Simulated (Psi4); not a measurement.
## Geometry relaxation, with input and output: AlF2 (part 1 of 4)

AlF2, multiplicity 2, SMILES [F][Al][F], computed with r2SCAN-3c/def2-mTZVPP, UKS (Psi4 1.11).

The geometry comes from this level: PBE0-D4/def2-TZVP.

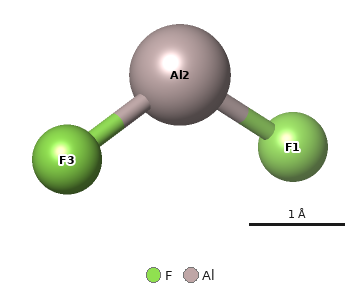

The input geometry (ball-and-stick view, seen at a tilt; atoms are numbered from 1 in the order of the input). Sticks mark near contacts.

Results in brief:

- outcome: converged
- total energy: −442.209003 hartree
- dispersion energy: −0.000294 hartree
- basis functions: 70
- ⟨S²⟩: 0.752
- dipole moment: 1.89 D
- hardware: 1 thread of Intel Xeon (Sapphire Rapids), 64 GiB of memory available, shared host
- wall time: 28 s
- peak memory: 0.52 GiB

Input file (job.py):
```python
import psi4

psi4.set_memory('1600 MB')
psi4.set_num_threads(1)
psi4.set_output_file('alf2.out', False)

with open('alf2.xyz') as f:
    atoms = ''.join(f.readlines()[2:])
molecule = psi4.geometry('0 2\n' + atoms + 'symmetry c1')

psi4.set_options({
    'reference': 'uks',
    'geom_maxiter': 60,
})

energy_value = psi4.optimize('r2scan-3c')
print('E =', round(energy_value, 9))
molecule.save_xyz_file('final.xyz', False)
for k, v in sorted(psi4.core.scalar_variables().items()):
    print(f'{k:45s} {v:18.10f}')
```

File alf2.xyz:
```
3
AlF2
F      0.533000    -1.361200     0.136400
Al     0.388700     0.275400     0.245200
F     -0.932500     1.021000    -0.394800
```

Command:
```bash
python job.py
```

Log:
```
Psi4 1.11 release

gradient() will perform analytic gradient computation.

   => Loading Basis Set <=

    Name: DEF2-MTZVPP
    Role: ORBITAL
    Keyword: BASIS

   => R2SCAN3C: Empirical Dispersion <=

        a1 =       0.420000
        a2 =       5.650000
       alp =      16.000000
        s6 =       1.000000
        s8 =       0.000000
        s9 =       2.000000
        ga =       2.000000
        gc =       1.000000
        wf =       6.000000

         ---------------------------------------------------------
                                   SCF
                              UKS Reference
                        1 Threads,   1525 MiB Core
         ---------------------------------------------------------

  ==> Geometry <==

    Molecular point group: c1
    Full point group: Cs

    Geometry (in Angstrom), charge = 0, multiplicity = 2:

       Center              X                  Y                   Z               Mass
    ------------   -----------------  -----------------  -----------------  -----------------
         F            0.481101511460    -1.383050572050    -0.000000000000    18.998403162730
         AL           0.407001921208     0.261828979991    -0.000000000000    26.981538530000
         F           -1.059125776173     1.011200967039     0.000000000000    18.998403162730

  Running in c1 symmetry.

  Rotational constants: A =      1.55996  B =      0.21896  C =      0.19201 [cm^-1]
  Rotational constants: A =  46766.27906  B =   6564.33868  C =   5756.34987 [MHz]
  Nuclear repulsion =   90.260752901983039

  Charge       = 0
  Multiplicity = 2
  Electrons    = 31
  Nalpha       = 16
  Nbeta        = 15

  ==> Algorithm <==

  SCF Algorithm Type is DF.
  DIIS enabled.
  MOM disabled.
  Fractional occupation disabled.
  Guess Type is SAD.
  Energy threshold   = 1.00e-08
  Density threshold  = 1.00e-08
  Integral threshold = 1.00e-12

  ==> Primary Basis <==

  Basis Set: DEF2-MTZVPP
    Blend: DEF2-MTZVPP
    Number of shells: 30
    Number of basis functions: 70
    Number of Cartesian functions: 75
    Spherical Harmonics?: true
    Max angular momentum: 2

  ==> DFT Potential <==

   => LibXC <=

    Version 7.1.2

   => Composite Functional: R2SCAN3C <=

    Deriv               =              1
    GGA                 =           TRUE
    Meta                =           TRUE

    Exchange Hybrid     =          FALSE
    MP2 Hybrid          =          FALSE

   => Exchange Functionals <=

    1.0000   XC_MGGA_X_R2SCAN

   => Correlation Functionals <=

    1.0000   XC_MGGA_C_R2SCAN

   => LibXC Density Thresholds  <==

    XC_MGGA_C_R2SCAN:  1.00E-15
    XC_MGGA_X_R2SCAN:  1.00E-11

   => Molecular Quadrature <=

    Radial Scheme          =       TREUTLER
    Pruning Scheme         =           NONE
    Nuclear Scheme         =       TREUTLER

    Blocking Scheme        =         OCTREE
    BS radius alpha        =              1
    Pruning alpha          =              1
    Radial Points          =             75
    Spherical Points       =            302
    Total Points           =          65663
    Total Blocks           =            564
    Max Points             =            255
    Max Functions          =             67
    Weights Tolerance      =       1.00E-15

   => Loading Basis Set <=

    Name: (DEF2-MTZVPP AUX)
    Role: JKFIT
    Keyword: DF_BASIS_SCF

  ==> Integral Setup <==

  DFHelper Memory: AOs need 0.012 GiB; user supplied 0.847 GiB.
  SCF_SUBTYPE=INCORE selected. In-core MEM_DF algorithm will be used.
  Using in-core AOs.

  ==> MemDFJK: Density-Fitted J/K Matrices <==

    J tasked:                   Yes
    K tasked:                    No
    wK tasked:                   No
    Memory [MiB]:               866
    Algorithm:                 Core
    Schwarz Cutoff:           1E-12
    Mask sparsity (%):       1.8367
    Fitting Condition:        1E-10

   => Auxiliary Basis Set <=

  Basis Set: (DEF2-MTZVPP AUX)
    Blend: DEF2-UNIVERSAL-JKFIT
    Number of shells: 88
    Number of basis functions: 282
    Number of Cartesian functions: 341
    Spherical Harmonics?: true
    Max angular momentum: 4

  Cached 100.0% of DFT collocation blocks in 0.271 [GiB].

  Minimum eigenvalue in the overlap matrix is 3.5832977906E-03.
  Reciprocal condition number of the overlap matrix is 8.9534777940E-04.
    Using symmetric orthogonalization.

  ==> Pre-Iterations <==

  SCF Guess: Superposition of Atomic Densities via on-the-fly atomic UHF (no occupation information).

   -------------------------
    Irrep   Nso     Nmo
   -------------------------
     A         70      70
   -------------------------
    Total      70      70
   -------------------------

  ==> Iterations <==

                           Total Energy        Delta E     RMS |[F,P]|

   @DF-UKS iter SAD:  -441.59251116561433   -4.41593e+02   0.00000e+00
   @DF-UKS iter   1:  -442.03223583543928   -4.39725e-01   1.07279e-02 ADIIS/DIIS
   @DF-UKS iter   2:  -441.25707994417473    7.75156e-01   2.40025e-02 ADIIS/DIIS
   @DF-UKS iter   3:  -442.20665728749441   -9.49577e-01   1.35610e-03 ADIIS/DIIS
   @DF-UKS iter   4:  -442.20871651735615   -2.05923e-03   3.21108e-04 ADIIS/DIIS
   @DF-UKS iter   5:  -442.20885680876796   -1.40291e-04   8.09077e-05 DIIS
   @DF-UKS iter   6:  -442.20886957313303   -1.27644e-05   7.27044e-06 DIIS
   @DF-UKS iter   7:  -442.20886974983819   -1.76705e-07   2.12829e-06 DIIS
   @DF-UKS iter   8:  -442.20886976165951   -1.18213e-08   1.36216e-06 DIIS
   @DF-UKS iter   9:  -442.20886976388999   -2.23048e-09   9.31025e-07 DIIS
   @DF-UKS iter  10:  -442.20886976532290   -1.43291e-09   8.79710e-08 DIIS
   @DF-UKS iter  11:  -442.20886976533848   -1.55751e-11   5.12581e-09 DIIS
  Energy and wave function converged.

  ==> Post-Iterations <==

   Electrons on quadrature grid:
      Nalpha   =   15.9999925817 ; deviation = -7.418e-06
      Nbeta    =   14.9999919813 ; deviation = -8.019e-06
      Ntotal   =   30.9999845630 ; deviation = -1.544e-05

   @Spin Contamination Metric:   1.549325299E-03
   @S^2 Expected:                7.500000000E-01
   @S^2 Observed:                7.515493253E-01
   @S   Expected:                5.000000000E-01
   @S   Observed:                5.000000000E-01

    Orbital Energies [Eh]
    ---------------------

    Alpha Occupied:

       1A    -55.823425     2A    -24.461893     3A    -24.461891
       4A     -4.117452     5A     -2.659196     6A     -2.655390
       7A     -2.652896     8A     -1.120770     9A     -1.113638
      10A     -0.448619    11A     -0.413556    12A     -0.387252
      13A     -0.385973    14A     -0.372268    15A     -0.365196
      16A     -0.227987

    Alpha Virtual:

      17A     -0.072147    18A      0.023398    19A      0.023827
      20A      0.136319    21A      0.197112    22A      0.266461
      23A      0.274839    24A      0.437861    25A      0.474037
      26A      0.479882    27A      0.563334    28A      0.569418
      29A      0.638358    30A      0.643143    31A      0.666981
      32A      0.667272    33A      0.704111    34A      0.707099
      35A      0.784494    36A      0.794218    37A      0.801947
      38A      0.824889    39A      0.900300    40A      0.941306
      41A      1.034532    42A      1.143088    43A      1.215916
      44A      1.288375    45A      1.434583    46A      1.584585
      47A      2.023657    48A      2.136790    49A      2.309602
      50A      3.168844    51A      3.174179    52A      3.218000
      53A      3.235203    54A      3.265775    55A      3.296554
      56A      3.334669    57A      3.338023    58A      3.352860
      59A      3.366525    60A      3.369248    61A      3.397080
      62A      3.402381    63A      3.486301    64A      3.491602
      65A      3.621947    66A      3.939106    67A      3.989246
      68A      6.652999    69A     56.780783    70A     56.836671

    Beta Occupied:

       1A    -55.820535     2A    -24.459497     3A    -24.459495
       4A     -4.114499     5A     -2.655636     6A     -2.649460
       7A     -2.649149     8A     -1.116255     9A     -1.109107
      10A     -0.438217    11A     -0.405979    12A     -0.383547
      13A     -0.382499    14A     -0.371358    15A     -0.362789

    Beta Virtual:

      16A     -0.135452    17A     -0.022827    18A      0.036686
      19A      0.050774    20A      0.169618    21A      0.209442
      22A      0.277435    23A      0.305493    24A      0.457564
      25A      0.480341    26A      0.511301    27A      0.566849
      28A      0.579375    29A      0.644288    30A      0.650756
      31A      0.669682    32A      0.671519    33A      0.713334
      34A      0.713780    35A      0.798131    36A      0.798390
      37A      0.806475    38A      0.831901    39A      0.919621
      40A      0.947182    41A      1.054632    42A      1.157602
      43A      1.242956    44A      1.305436    45A      1.446991
      46A      1.590309    47A      2.027179    48A      2.139814
      49A      2.316829    50A      3.174048    51A      3.179934
      52A      3.222147    53A      3.243628    54A      3.279340
      55A      3.305059    56A      3.337770    57A      3.341154
      58A      3.360246    59A      3.372209    60A      3.378468
      61A      3.400251    62A      3.410459    63A      3.498383
      64A      3.500711    65A      3.629337    66A      3.948061
      67A      4.002790    68A      6.656781    69A     56.781916
      70A     56.837701

    Final Occupation by Irrep:
              A
    DOCC [    15 ]
    SOCC [     1 ]
    NA   [    16 ]
    NB   [    15 ]

  @DF-UKS Final Energy:  -442.20886976533848

   => Energetics <=

    Nuclear Repulsion Energy =             90.2607529019830395
    One-Electron Energy =                -796.5014656863983191
    Two-Electron Energy =                 303.6375659313362689
    DFT Exchange-Correlation Energy =     -39.6060193506066796
    Empirical Dispersion Energy =           0.0002964383472635
    VV10 Nonlocal Energy =                  0.0000000000000000
    Total Energy =                       -442.2088697653384770

  UHF NO Occupations:
  HONO-2 :   14  A 1.9997072
  HONO-1 :   15  A 1.9996146
  HONO-0 :   16  A 1.0000000
  LUNO+0 :   17  A 0.0003854
  LUNO+1 :   18  A 0.0002928
  LUNO+2 :   19  A 0.0000619
  LUNO+3 :   20  A 0.0000143

Computation Completed

Properties will be evaluated at   0.000000,   0.000000,   0.000000 [a0]

Properties computed using the SCF density matrix

 Multipole Moments:

 ------------------------------------------------------------------------------------
     Multipole            Electronic (a.u.)      Nuclear  (a.u.)        Total (a.u.)
 ------------------------------------------------------------------------------------

 L = 1.  Multiply by 2.5417464519 to convert [e a0] to [Debye]
 Dipole X            :          0.4281984            0.1678201            0.5960186
 Dipole Y            :          0.2754770            0.1079606            0.3834377
 Dipole Z            :         -0.0000000           -0.0000000           -0.0000000
 Magnitude           :                                                    0.7087049

 ------------------------------------------------------------------------------------

	total time  =          7 seconds =       0.12 minutes

         ------------------------------------------------------------
                                   SCF GRAD
         ------------------------------------------------------------

  ==> Geometry <==

    Molecular point group: c1
    Full point group: Cs

    Geometry (in Angstrom), charge = 0, multiplicity = 2:

       Center              X                  Y                   Z               Mass
    ------------   -----------------  -----------------  -----------------  -----------------
         F            0.481101511460    -1.383050572050    -0.000000000000    18.998403162730
         AL           0.407001921208     0.261828979991    -0.000000000000    26.981538530000
         F           -1.059125776173     1.011200967039     0.000000000000    18.998403162730

  Nuclear repulsion =   90.260752901983039

  ==> Basis Set <==

  Basis Set: DEF2-MTZVPP
    Blend: DEF2-MTZVPP
    Number of shells: 30
    Number of basis functions: 70
    Number of Cartesian functions: 75
    Spherical Harmonics?: true
    Max angular momentum: 2

  ==> DFJKGrad: Density-Fitted SCF Gradients <==

    Gradient:                    1
    J tasked:                  Yes
    K tasked:                   No
    wK tasked:                  No
    Integrals threads:           1
    Memory [MiB]:             1144
    Schwarz Cutoff:          1E-12
    Fitting Condition:       1E-10

   => Auxiliary Basis Set <=

  Basis Set: (DEF2-MTZVPP AUX)
    Blend: DEF2-UNIVERSAL-JKFIT
    Number of shells: 88
    Number of basis functions: 282
    Number of Cartesian functions: 341
    Spherical Harmonics?: true
    Max angular momentum: 4

   => Molecular Quadrature <=

    Radial Scheme          =       TREUTLER
    Pruning Scheme         =           NONE
    Nuclear Scheme         =       TREUTLER

    Blocking Scheme        =         OCTREE
    BS radius alpha        =              1
    Pruning alpha          =              1
    Radial Points          =             75
    Spherical Points       =            302
    Total Points           =          65663
    Total Blocks           =            564
    Max Points             =            255
    Max Functions          =             67
    Weights Tolerance      =       1.00E-15

  -Total Gradient:
     Atom            X                  Y                   Z
    ------   -----------------  -----------------  -----------------
       1        0.000138384446     0.006734703885    -0.000000000000
       2       -0.005938755329    -0.003815024843     0.000000000000
       3        0.006190716433    -0.002668531872    -0.000000000000

	total time  =          0 seconds =       0.00 minutes

    			-----------------------------------------

    			 OPTKING 3.0: for geometry optimizations

    			        with contributions from

    			-----------------------------------------

	                            ===> Fragment 1 <==

	 Z (Atomic Numbers)          Masses                          Geom
	       9.000000            18.998403          0.90915010 -2.61358680 -0.00000000
	      13.000000            26.981539          0.76912216  0.49478506 -0.00000000
	       9.000000            18.998403         -2.00145765  1.91089289  0.00000000

	 - Coordinate -           - BOHR/RAD -       - ANG/DEG -
	 R(1,2)           =         3.111524           1.646548
	 R(2,3)           =         3.111507           1.646538
	 B(1,2,3)         =         2.088321         119.651986

	        --- Internal Coordinate Step in ANG or DEG, aJ/ANG or AJ/DEG ---
	-------------------------------------------------------------------------------
	           Coordinate      Previous         Force          Change          New
	           ----------      --------        ------          ------        ------
	               R(1,2)       1.64655        0.05474        0.00814       1.65469
	               R(2,3)       1.64654        0.05478        0.00815       1.65468
	             B(1,2,3)     119.65199       -0.00007       -0.21917     119.43282
	-------------------------------------------------------------------------------

	                                 ==> Convergence Check <==

	Measures of convergence in internal coordinates in au.

	Criteria marked as inactive (o), active & met (*), and active & unmet ( ).

	----------------------------------------------------------------------------------------------~
	   Step    Total Energy     Delta E     Max Force     RMS Force      Max Disp      RMS Disp   ~
	----------------------------------------------------------------------------------------------~
	  Convergence Criteria     1.00e-06 *    3.00e-04 *             o    1.20e-03 *             o~
	----------------------------------------------------------------------------------------------~
	     1    -442.20886977   -4.42e+02      6.65e-03      5.45e-03 o    1.54e-02      1.28e-02 o  ~
	----------------------------------------------------------------------------------------------

Next Geometry in Ang
	Fragment 1 (Ang)
```
